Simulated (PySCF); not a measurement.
# Atomic calculation, with input and output: Ba⁻

Ba⁻, configuration 1s2 2s2 2p6 3s2 3p6 3d10 4s2 4p6 4d10 5s2 5p6 6s2 6p1, multiplicity 2. Computed at this level: unrestricted r2SCAN, x2c-TZVPPall plus 1 even-tempered diffuse shell per l, spin-free X2C-1e, Gaussian nucleus (PySCF).

### Log (extracts)
```
damping factor = 0
level_shift factor = 0
DIIS = <class 'pyscf.scf.diis.CDIIS'>
diis_start_cycle = 1
diis_space = 10
diis_damp = 0
SCF conv_tol = 1e-09
SCF conv_tol_grad = None
number electrons alpha = 29  beta = 28
XC functionals = R2SCAN
    J. W. Furness, A. D. Kaplan, J. Ning, J. P. Perdew, and J. Sun.,  J. Phys. Chem. Lett. 11, 8208-8215 (2020)
    J. W. Furness, A. D. Kaplan, J. Ning, J. P. Perdew, and J. Sun.,  J. Phys. Chem. Lett. 11, 9248-9248 (2020)
    J. W. Furness, A. D. Kaplan, J. Ning, J. P. Perdew, and J. Sun.,  J. Phys. Chem. Lett. 11, 8208-8215 (2020)
    J. W. Furness, A. D. Kaplan, J. Ning, J. P. Perdew, and J. Sun.,  J. Phys. Chem. Lett. 11, 9248-9248 (2020)
cycle= 1 E= -8134.70991471922  delta_E= -0.00752  |g|= 0.0293  |ddm|= 0.585
cycle= 2 E= -8134.71111750983  delta_E= -0.0012  |g|= 0.0203  |ddm|= 0.436
cycle= 3 E= -8134.71220668115  delta_E= -0.00109  |g|= 0.00902  |ddm|= 0.218
cycle= 4 E= -8134.71262464554  delta_E= -0.000418  |g|= 0.00564  |ddm|= 0.0619
cycle= 5 E= -8134.71316414466  delta_E= -0.000539  |g|= 0.00223  |ddm|= 0.134
cycle= 6 E= -8134.71319001883  delta_E= -2.59e-05  |g|= 0.000606  |ddm|= 0.0304
cycle= 7 E= -8134.71319366011  delta_E= -3.64e-06  |g|= 0.000276  |ddm|= 0.0144
cycle= 8 E= -8134.713193911  delta_E= -2.51e-07  |g|= 0.000107  |ddm|= 0.00541
cycle= 9 E= -8134.71319399994  delta_E= -8.89e-08  |g|= 6.64e-05  |ddm|= 0.00327
cycle= 10 E= -8134.71319404088  delta_E= -4.09e-08  |g|= 1.57e-05  |ddm|= 0.00154
cycle= 11 E= -8134.71319404349  delta_E= -2.61e-09  |g|= 2.96e-06  |ddm|= 0.000501
cycle= 12 E= -8134.71319404357  delta_E= -7.64e-11  |g|= 1.33e-06  |ddm|= 0.000191
converged SCF energy = -8134.71319404357  <S^2> = 1.0053032  2S+1 = 2.2408063
```

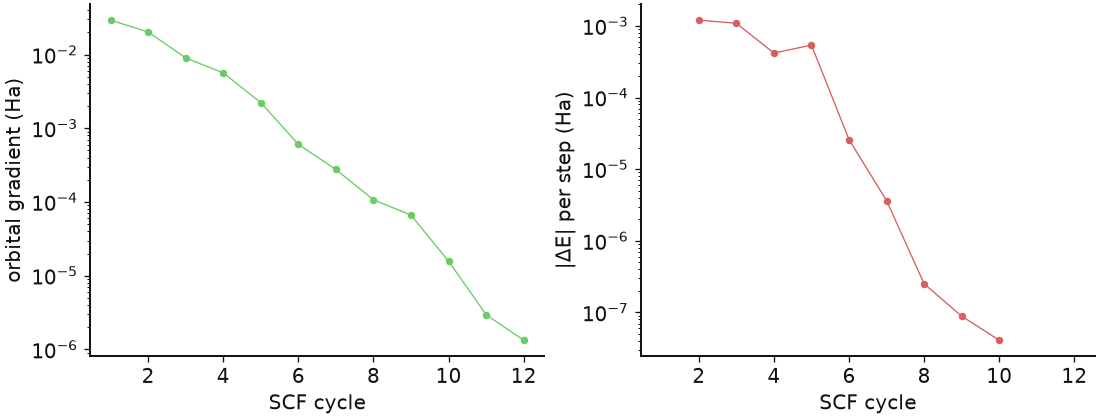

Fig. 1: Convergence: orbital gradient and change of the energy from step to step (the smallest changes aren't drawn) against the SCF cycle. The residual falls at every step. It goes from 0.029 to 1.3×10⁻⁶ in 12 steps.

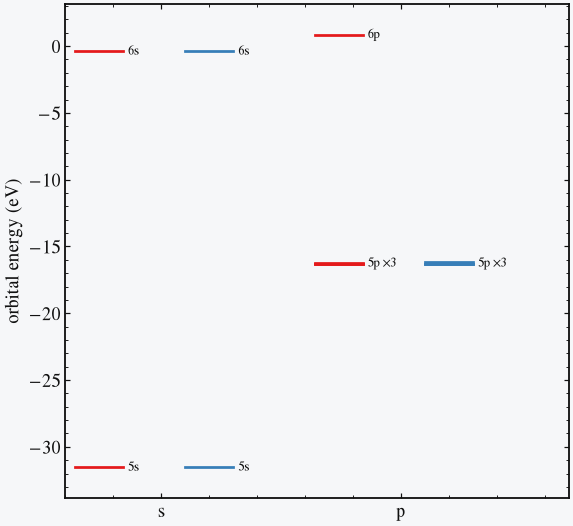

Fig. 2: Orbital energies of the mean field, from the top down to −31.5 eV, by angular momentum, α spin at the left of each column and β at the right; ×n counts the orbitals under one label. The highest filled orbital is 6p α at 0.847 eV, the lowest empty one d β at 0.937 eV. A filled level above zero isn't a property of the atom (see the remarks).

### The input
```python
from pyscf import gto, scf, dft, mp, cc
import basis_set_exchange as bse
mol = gto.M(atom="Ba 0 0 0", charge=-1, spin=1, symmetry="D2h",
            basis=gto.basis.parse(bse.get_basis("x2c-TZVPPall", elements=["Ba"], fmt="nwchem", header=False, augment_diffuse=1)),
            nucmod="G")
mf = dft.UKS(mol, xc="R2SCAN").sfx2c1e()
mf.irrep_nelec = {'Ag': (10, 10), 'B1g': (2, 2), 'B2g': (2, 2), 'B3g': (2, 2), 'B1u': (4, 4), 'B2u': (5, 4), 'B3u': (4, 4)}
mf.kernel()
```

The script is an equivalent of what the driver set up; the driver started from orbitals of its own, so the log can be shorter than this script's would be, and it computed the properties (radii, ⟨L²⟩, response) afterwards. It held the occupations shell by shell, which the script's counts by irreducible representation don't always enforce.

Launched within a batch (the task file carries these settings):
```bash
OMP_NUM_THREADS=2 python <driver script> TASK.json OUT
```

### Key numbers

- outcome: converged; a filled orbital lies above zero
- total energy: −8134.7132 hartree
- ⟨S²⟩: 1.005
- ⟨L²⟩: 2.82
- SCF iterations: 12
- hardware: 2 threads of Arm Neoverse V1, 23 GiB of memory available, shared host
- wall time: 4 s (CPU time 7.9 s)

### Notes

The highest filled orbital (6p, 0.847 eV) lies above zero. That is common for anions, where the functional's self-interaction leaves the outer electrons unbound; only the finite basis holds them, so such levels depend on it. ⟨S²⟩ is 1.01 where a pure state of this multiplicity has 0.75, so the determinant is spin-contaminated.
